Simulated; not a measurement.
**Run report: AlNH3OF2, geometry relaxation (part 1 of 2)**

AlNH3OF2, multiplicity 2, computed with UKS BLYP/def2-SVP.

It belongs to a series of runs on one base structure; here: end point B relaxed. Figures and captions count atoms from 1; the log counts them from 0 in places.

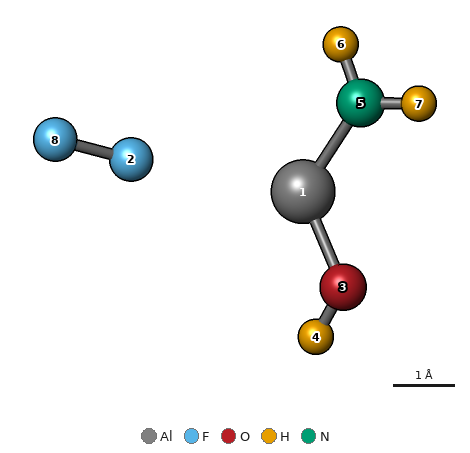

The input geometry (ball-and-stick view, seen on its broad side; atoms are numbered from 1 in the order of the input). Sticks mark near contacts. Bond lengths as drawn: Al–N 1.79 Å, Al–O 1.73 Å, F–F 1.35 Å, H–N 1.02 to 1.03 Å and H–O 0.97 Å.

## Input
```yaml
crystal:
  periodic: [false, false, false]
  atoms:
    - { symbol: Al, position_ang: [-0.044371, -0.449512, -0.39016] }
    - { symbol: F, position_ang: [-0.009658, -0.29693, 2.483799] }
    - { symbol: O, position_ang: [1.368851, -0.144142, -1.335561] }
    - { symbol: H, position_ang: [2.251359, -0.453621, -1.060219] }
    - { symbol: "N", position_ang: [-1.651551, 0.007369, -1.025069] }
    - { symbol: H, position_ang: [-2.531795, -0.115522, -0.518237] }
    - { symbol: H, position_ang: [-1.823006, 0.40233, -1.955768] }
    - { symbol: F, position_ang: [-0.08303, 0.098127, 3.776314] }
magnetization:
  spin_polarized: true
  initial_magnetization: 1
basis:
  gaussian: { orbitals: def2-SVP }
hamiltonian:
  xc: blyp
relax:
  f_tol: 0.03
  max_steps: 50
```

Run as:
```bash
dft run input.yaml --threads 4 --pin off --max-ram 5120MiB --backend cpu --events-out ev --progress --plain --runs-dir out
```

## The program's output
```
The last accepted step is kept in [file] (removed where the run ends without a failure and the disk answers)
Engine: dft, x86_64-unknown-linux-gnu
Functional definition: BLYP
  parameter beta = 0.0042
  parameter a = 0.04918
  parameter b = 0.132
  parameter c = 0.2533
  parameter d = 0.349
  exchange = b88_x(beta = beta)
  correlation = lyp_c(a = a, b = b, c = c, d = d)
978 factors; their error is unknown
mean field evaluation 1: about -15586.0504 eV, gradient 6.6e1 eV
mean field evaluation 2: about -15416.2626 eV, gradient 1.6e2 eV
mean field evaluation 4: about -15598.2778 eV, gradient 2.7e1 eV
mean field evaluation 8: about -15602.8053 eV, gradient 2.6e0 eV
mean field evaluation 16: about -15602.7944 eV, gradient 2.0e-3 eV
mean field -15602.79439773 eV, -573.3921181627 hartree, gradient 3.3e-5 eV, S^2 0.751870; 1 other end points of the search recorded, 0 dependent functions left out
the calculation of the forces begins
reference -15602.79471692 eV, -573.3921298926 hartree; 25, 24 occupied and 64, 65 virtual orbitals, 978 factors
relax step   1: F+E_penalty+E_count = -15602.79439773 eV  Δ(F+E_penalty+E_count) = +0.000e0 eV  max|allowed force component| = 6.467e0 eV/Å  Δτ_max = 0.0000 Å  (47 SCF iters, accepted)
these checks for a lower state are left out or cut short: starts, cluster_reference, orbital_swaps, neighbouring_geometries, increment
978 factors; their error is unknown
mean field evaluation 32: about -15603.5247 eV, gradient 2.4e-5 eV
mean field -15603.52466533 eV, -573.4189550019 hartree, gradient 2.4e-5 eV, S^2 0.753145; 0 other end points of the search recorded, 0 dependent functions left out
[... from here on the field's lines of each further geometry are left out, up to the last ...]
relax step   2: F+E_penalty+E_count = -15603.52466533 eV  Δ(F+E_penalty+E_count) = -7.303e-1 eV  max|allowed force component| = 6.007e0 eV/Å  Δτ_max = 0.1945 Å  (41 SCF iters, accepted)
relax step   3: F+E_penalty+E_count = -15604.50444219 eV  Δ(F+E_penalty+E_count) = -9.798e-1 eV  max|allowed force component| = 7.103e0 eV/Å  Δτ_max = 0.1943 Å  (42 SCF iters, accepted)
relax step   4: F+E_penalty+E_count = -15606.09664512 eV  Δ(F+E_penalty+E_count) = -1.592e0 eV  max|allowed force component| = 5.739e0 eV/Å  Δτ_max = 0.1945 Å  (41 SCF iters, accepted)
relax step   5: F+E_penalty+E_count = -15607.10445507 eV  Δ(F+E_penalty+E_count) = -1.008e0 eV  max|allowed force component| = 2.002e0 eV/Å  Δτ_max = 0.1946 Å  (58 SCF iters, accepted)
relax step   6: F+E_penalty+E_count = -15607.32159819 eV  Δ(F+E_penalty+E_count) = -2.171e-1 eV  max|allowed force component| = 7.921e-1 eV/Å  Δτ_max = 0.2000 Å  (46 SCF iters, accepted)
relax step   7: F+E_penalty+E_count = -15607.40205116 eV  Δ(F+E_penalty+E_count) = -8.045e-2 eV  max|allowed force component| = 1.720e-1 eV/Å  Δτ_max = 0.1923 Å  (48 SCF iters, accepted)
relax step   8: F+E_penalty+E_count = -15607.45243671 eV  Δ(F+E_penalty+E_count) = -5.039e-2 eV  max|allowed force component| = 3.485e-1 eV/Å  Δτ_max = 0.1959 Å  (56 SCF iters, accepted)
relax step   9: F+E_penalty+E_count = -15607.50918100 eV  Δ(F+E_penalty+E_count) = -5.674e-2 eV  max|allowed force component| = 3.097e-1 eV/Å  Δτ_max = 0.1950 Å  (54 SCF iters, accepted)
relax step  10: F+E_penalty+E_count = -15607.57807105 eV  Δ(F+E_penalty+E_count) = -6.889e-2 eV  max|allowed force component| = 2.914e-1 eV/Å  Δτ_max = 0.1950 Å  (54 SCF iters, accepted)
relax step  11: F+E_penalty+E_count = -15607.67415731 eV  Δ(F+E_penalty+E_count) = -9.609e-2 eV  max|allowed force component| = 4.098e-1 eV/Å  Δτ_max = 0.1950 Å  (48 SCF iters, accepted)
relax step  12: F+E_penalty+E_count = -15607.82956078 eV  Δ(F+E_penalty+E_count) = -1.554e-1 eV  max|allowed force component| = 6.680e-1 eV/Å  Δτ_max = 0.1951 Å  (57 SCF iters, accepted)
relax step  13: F+E_penalty+E_count = -15608.12278659 eV  Δ(F+E_penalty+E_count) = -2.932e-1 eV  max|allowed force component| = 1.173e0 eV/Å  Δτ_max = 0.1951 Å  (48 SCF iters, accepted)
relax step  14: F+E_penalty+E_count = -15608.67677228 eV  Δ(F+E_penalty+E_count) = -5.540e-1 eV  max|allowed force component| = 2.081e0 eV/Å  Δτ_max = 0.1948 Å  (57 SCF iters, accepted)
relax step  15: F+E_penalty+E_count = -15609.64469914 eV  Δ(F+E_penalty+E_count) = -9.679e-1 eV  max|allowed force component| = 3.072e0 eV/Å  Δτ_max = 0.1948 Å  (55 SCF iters, accepted)
relax step  16: F+E_penalty+E_count = -15610.35265549 eV  Δ(F+E_penalty+E_count) = -7.080e-1 eV  max|allowed force component| = 2.091e0 eV/Å  Δτ_max = 0.1933 Å  (56 SCF iters, accepted)
relax step  17: F+E_penalty+E_count = -15610.70009736 eV  Δ(F+E_penalty+E_count) = -3.474e-1 eV  max|allowed force component| = 4.581e-1 eV/Å  Δτ_max = 0.1949 Å  (41 SCF iters, accepted)
relax step  18: F+E_penalty+E_count = -15610.72728298 eV  Δ(F+E_penalty+E_count) = -2.719e-2 eV  max|allowed force component| = 8.743e-1 eV/Å  Δτ_max = 0.1831 Å  (38 SCF iters, accepted)
relax step  19: F+E_penalty+E_count = -15610.75991713 eV  Δ(F+E_penalty+E_count) = -3.263e-2 eV  max|allowed force component| = 4.186e-1 eV/Å  Δτ_max = 0.0902 Å  (34 SCF iters, accepted)
relax step  20: F+E_penalty+E_count = -15610.77384319 eV  Δ(F+E_penalty+E_count) = -1.393e-2 eV  max|allowed force component| = 1.867e-1 eV/Å  Δτ_max = 0.0535 Å  (35 SCF iters, accepted)
relax step  21: F+E_penalty+E_count = -15610.78228658 eV  Δ(F+E_penalty+E_count) = -8.443e-3 eV  max|allowed force component| = 1.695e-1 eV/Å  Δτ_max = 0.0943 Å  (35 SCF iters, accepted)
relax step  22: F+E_penalty+E_count = -15610.73505469 eV  Δ(F+E_penalty+E_count) = +4.723e-2 eV  max|allowed force component| = 1.891e0 eV/Å  Δτ_max = 0.1933 Å  (40 SCF iters, rejected (line search))
relax step  23: F+E_penalty+E_count = -15610.79540252 eV  Δ(F+E_penalty+E_count) = -1.312e-2 eV  max|allowed force component| = 1.029e-1 eV/Å  Δτ_max = 0.0966 Å  (34 SCF iters, accepted)
relax step  24: F+E_penalty+E_count = -15610.80768309 eV  Δ(F+E_penalty+E_count) = -1.228e-2 eV  max|allowed force component| = 2.796e-1 eV/Å  Δτ_max = 0.0975 Å  (35 SCF iters, accepted)
relax step  25: F+E_penalty+E_count = -15610.81595357 eV  Δ(F+E_penalty+E_count) = -8.270e-3 eV  max|allowed force component| = 6.860e-1 eV/Å  Δτ_max = 0.1456 Å  (35 SCF iters, accepted)
relax step  26: F+E_penalty+E_count = -15610.84392523 eV  Δ(F+E_penalty+E_count) = -2.797e-2 eV  max|allowed force component| = 3.657e-1 eV/Å  Δτ_max = 0.2000 Å  (35 SCF iters, accepted)
relax step  27: F+E_penalty+E_count = -15610.87068739 eV  Δ(F+E_penalty+E_count) = -2.676e-2 eV  max|allowed force component| = 3.970e-1 eV/Å  Δτ_max = 0.2000 Å  (37 SCF iters, accepted)
relax step  28: F+E_penalty+E_count = -15610.89380678 eV  Δ(F+E_penalty+E_count) = -2.312e-2 eV  max|allowed force component| = 7.239e-2 eV/Å  Δτ_max = 0.1246 Å  (34 SCF iters, accepted)
relax step  29: F+E_penalty+E_count = -15610.89758617 eV  Δ(F+E_penalty+E_count) = -3.779e-3 eV  max|allowed force component| = 1.536e-1 eV/Å  Δτ_max = 0.0429 Å  (34 SCF iters, accepted)
relax step  30: F+E_penalty+E_count = -15610.89998256 eV  Δ(F+E_penalty+E_count) = -2.396e-3 eV  max|allowed force component| = 5.582e-1 eV/Å  Δτ_max = 0.1950 Å  (33 SCF iters, accepted)
relax step  31: F+E_penalty+E_count = -15610.88083886 eV  Δ(F+E_penalty+E_count) = +1.914e-2 eV  max|allowed force component| = 3.352e-1 eV/Å  Δτ_max = 0.1729 Å  (37 SCF iters, rejected (line search))
relax step  32: F+E_penalty+E_count = -15610.91161209 eV  Δ(F+E_penalty+E_count) = -1.163e-2 eV  max|allowed force component| = 6.524e-2 eV/Å  Δτ_max = 0.0860 Å  (33 SCF iters, accepted)
relax step  33: F+E_penalty+E_count = -15610.91153984 eV  Δ(F+E_penalty+E_count) = +7.225e-5 eV  max|allowed force component| = 6.401e-2 eV/Å  Δτ_max = 0.0537 Å  (33 SCF iters, rejected (line search))
the calculation of the forces begins
reference -15610.91351275 eV, -573.6904901362 hartree; 25, 24 occupied and 64, 65 virtual orbitals, 978 factors
relax step  34: F+E_penalty+E_count = -15610.91318498 eV  Δ(F+E_penalty+E_count) = -1.573e-3 eV  max|allowed force component| = 2.535e-2 eV/Å  Δτ_max = 0.0269 Å  (33 SCF iters, accepted)
978 factors; their error is unknown
mean field evaluation 352: about -15610.5804 eV, gradient 4.0e0 eV
```

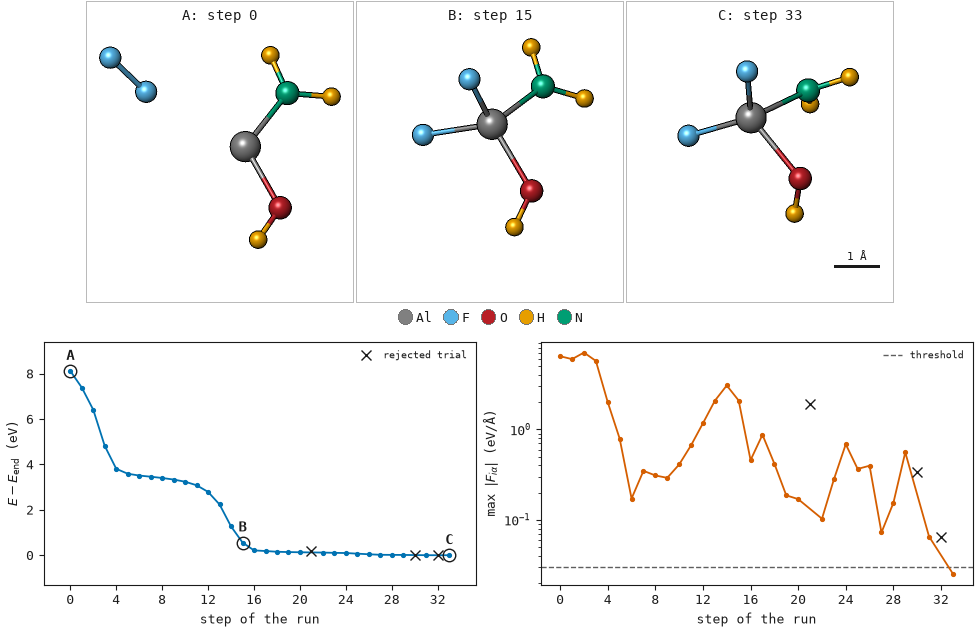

Frames of the relaxation (ball-and-stick view, seen at a tilt) above the curves, on which the letters mark them (the first geometry is step 0 here and step 1 in the log).

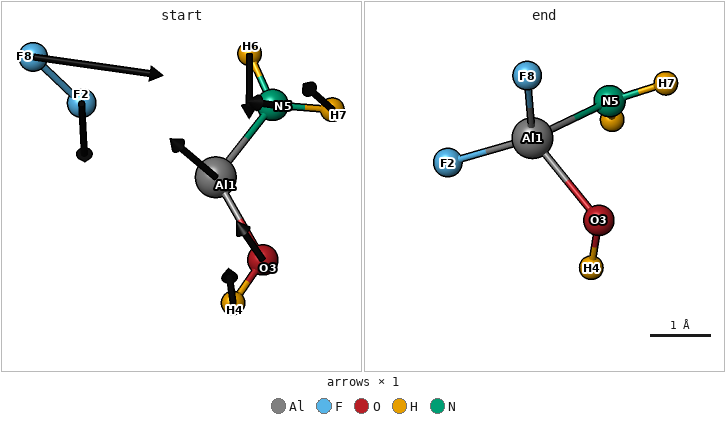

Before (left) and after (right) the relaxation, at one scale (ball-and-stick view, seen at a tilt). The black arrows give the displacements, at true length. The atom that moves furthest after the best rigid fit is F8 (2.22 Å). Largest moves by element: F 2.22 Å, Al 1.25 Å, H 1.13 Å, O 0.87 Å, N 0.56 Å. Among the contacts that change: Al1–F8 4.202 → 1.678 Å, F2–F8 1.354 → 2.893 Å, Al1–F2 2.878 → 1.683 Å, Al1–N5 1.787 → 1.921 Å. New bonds form: Al1–F2 (2.88 → 1.68 Å), Al1–F8 (4.20 → 1.68 Å). Bonds break: F2–F8 (1.35 → 2.89 Å). Among the angles that change: O3–Al1–N5 119.7° → 86.3°, Al1–O3–H4 122.0° → 116.9°, Al1–N5–H7 124.8° → 121.2°. After 33 geometry steps the energy has fallen by 8.119 eV. The largest force component goes from 6.5 to 0.025 eV/Å. The line search rejected the trial steps at points 21, 30, 32 (counted from 0) and went back. (Atoms are counted from 1 in the order of the input.)

```
mean field -15610.91318498 eV, -573.6904780910 hartree, gradient 2.0e-5 eV, S^2 0.753055; 3 other end points of the search recorded, 0 dependent functions left out
the calculation of the forces begins
reference -15610.91351275 eV, -573.6904901362 hartree; 25, 24 occupied and 64, 65 virtual orbitals, 978 factors
Total energy: -15610.91351275 eV, -573.6904901362 hartree
Atom 0 at    -0.027577    -0.173854     0.802745 Å, force     0.025337    -0.005456     0.025347 eV/Å
Atom 1 at    -0.048340    -1.772086     1.329176 Å, force    -0.002684    -0.007741     0.001856 eV/Å
Atom 2 at     1.087462     0.138798    -0.567175 Å, force    -0.002100    -0.003453    -0.011825 eV/Å
Atom 3 at     1.371532    -0.636442    -1.091708 Å, force     0.000483     0.004910     0.007517 eV/Å
Atom 4 at    -1.451296     0.085840    -0.460785 Å, force    -0.008060     0.002752    -0.018664 eV/Å
Atom 5 at    -1.824585    -0.651817    -1.077660 Å, force    -0.004655    -0.004900    -0.004226 eV/Å
Atom 6 at    -1.609886     1.002931    -0.905577 Å, force    -0.008327     0.009070    -0.001419 eV/Å
Atom 7 at    -0.020511     1.054728     1.946084 Å, force     0.000005     0.004817     0.001415 eV/Å
Dipole moment:    -0.385250    -0.087583    -0.976236 e Å
```

## Trajectory as extended XYZ (Å, eV, eV/Å), 34 frames, from step=1 to step=34
```
8
Properties=species:S:1:pos:R:3:forces:R:3 step=1 energy=-15602.79440
Al   -0.0444   -0.4495   -0.3902   -0.0696   0.0414   0.3535
F    -0.0097   -0.2969    2.4838    0.3435  -1.8810  -6.4672
O     1.3689   -0.1441   -1.3356    0.1086  -0.0577   0.0109
H     2.2514   -0.4536   -1.0602   -0.0974   0.0543  -0.0240
N    -1.6516    0.0074   -1.0251    0.0399  -0.0114   0.0205
H    -2.5318   -0.1155   -0.5182    0.0129   0.0063  -0.0066
H    -1.8230    0.4023   -1.9558    0.0051  -0.0092  -0.0015
F    -0.0830    0.0981    3.7763   -0.3430   1.8572   6.1144
8
Properties=species:S:1:pos:R:3:forces:R:3 step=2 energy=-15603.52467
Al   -0.0433   -0.3839   -0.2907   -0.1117   0.3267   0.5222
F    -0.0161   -0.2811    2.2901    0.2323  -1.3274  -6.0074
O     1.3525   -0.1683   -1.2941   -0.1202  -0.1490   0.3041
H     2.2410   -0.4489   -1.0117    0.0034   0.0454  -0.0130
N    -1.6452    0.0083   -0.9853    0.1258  -0.0726   0.1624
H    -2.5342   -0.1023   -0.4917    0.0016   0.0276   0.0168
H    -1.8031    0.3611   -1.9371    0.0828  -0.0825   0.0758
F    -0.0748    0.0632    3.6956   -0.2141   1.2318   4.9391
8
Properties=species:S:1:pos:R:3:forces:R:3 step=3 energy=-15604.50444
Al   -0.0457   -0.3009   -0.1986   -0.1052   0.4370   1.3473
F    -0.0081   -0.2960    2.0965    0.2561  -1.2707  -7.1028
O     1.3359   -0.1913   -1.2419   -0.2735  -0.1895   0.5862
H     2.2320   -0.4482   -0.9612    0.0182   0.0541  -0.0046
N    -1.6415    0.0068   -0.9450    0.2046  -0.0902   0.2826
H    -2.5388   -0.0901   -0.4645   -0.0024   0.0469   0.0357
H    -1.7831    0.3202   -1.9136    0.1269  -0.1283   0.1289
F    -0.0740    0.0476    3.6034   -0.2247   1.1407   4.7267
8
Properties=species:S:1:pos:R:3:forces:R:3 step=4 energy=-15606.09664
Al   -0.0496   -0.2608   -0.1175   -0.0469   0.4811   1.9140
F    -0.0030   -0.3165    1.9031    0.1491  -0.6638  -5.7394
O     1.3160   -0.2049   -1.2023   -0.4135  -0.2329   0.9146
H     2.2268   -0.4457   -0.9506   -0.0900   0.0798   0.0075
N    -1.6332    0.0009   -0.9214    0.3084  -0.0695   0.3083
H    -2.5399   -0.0868   -0.4576   -0.0105   0.0526   0.0593
H    -1.7641    0.3059   -1.8983    0.2184  -0.2068   0.3156
F    -0.0763    0.0560    3.6197   -0.1149   0.5597   2.2200
8
Properties=species:S:1:pos:R:3:forces:R:3 step=5 energy=-15607.10446
Al   -0.0543   -0.2318   -0.0353    0.0501   0.3537  -0.4248
F     0.0010   -0.3335    1.7093    0.1232  -0.3071  -2.0024
O     1.2950   -0.2153   -1.1612   -0.3821  -0.1845   1.0226
H     2.2211   -0.4430   -0.9442   -0.2850   0.1111   0.0206
N    -1.6233   -0.0046   -0.8981    0.2983   0.0628   0.2164
H    -2.5401   -0.0850   -0.4528   -0.0215   0.0484   0.0601
H    -1.7442    0.2958   -1.8819    0.2630  -0.2767   0.4798
F    -0.0785    0.0655    3.6393   -0.0460   0.1922   0.6275
8
Properties=species:S:1:pos:R:3:forces:R:3 step=6 energy=-15607.32160
Al   -0.0501   -0.2671   -0.0592    0.3278   0.1587   0.0079
F     0.0131   -0.5165    1.6296    0.1283  -0.1733  -0.7921
O     1.2846   -0.2070   -1.1630   -0.5281  -0.0625   0.5162
H     2.2216   -0.3730   -0.9806    0.0491  -0.0103   0.1147
N    -1.6224    0.0219   -0.8397   -0.4019   0.0012   0.3306
H    -2.5750    0.0075   -0.4401    0.4923  -0.0066  -0.0712
H    -1.6657    0.2167   -1.8397   -0.0473  -0.0187  -0.2093
F    -0.1292    0.1656    3.6678   -0.0202   0.1114   0.1032
8
Properties=species:S:1:pos:R:3:forces:R:3 step=7 energy=-15607.40205
Al   -0.0428   -0.2329   -0.0560   -0.0256  -0.1134  -0.0739
F     0.0371   -0.6938    1.5592    0.0754  -0.1140   0.0322
O     1.2845   -0.1813   -1.1256    0.0038   0.0605   0.0597
H     2.2166   -0.3707   -0.9392    0.0012   0.0059   0.0749
N    -1.6258    0.0591   -0.8086   -0.0655   0.0646  -0.1720
H    -2.5661    0.0083   -0.4100    0.0853   0.0061   0.0948
H    -1.6781    0.2037   -1.8225   -0.0690   0.0152   0.0317
F    -0.1486    0.2557    3.5778   -0.0056   0.0751  -0.0474
8
Properties=species:S:1:pos:R:3:forces:R:3 step=8 energy=-15607.45244
Al   -0.0486   -0.3226   -0.0711   -0.0702   0.0178   0.3485
F     0.0471   -0.8853    1.5189   -0.0167  -0.0547  -0.1167
O     1.3006   -0.1515   -1.0888    0.1198   0.0261  -0.0951
H     2.2328   -0.3218   -0.8821   -0.0380  -0.0111   0.0560
N    -1.6320    0.0711   -0.7859    0.1444   0.0021  -0.3376
H    -2.5587    0.0306   -0.3646   -0.0861  -0.0255   0.1410
H    -1.7050    0.2464   -1.7965   -0.0585   0.0216   0.1581
F    -0.1594    0.3812    3.4451    0.0054   0.0238  -0.1541
```

Timing: the BLYP/def2-SVP relaxation behind this (8 atoms in its input) took 1.8 min of wall time on 4 threads of AMD EPYC 7571, with a peak memory of 0.19 GiB. The host was shared, so the time is rough. The program was a development build.
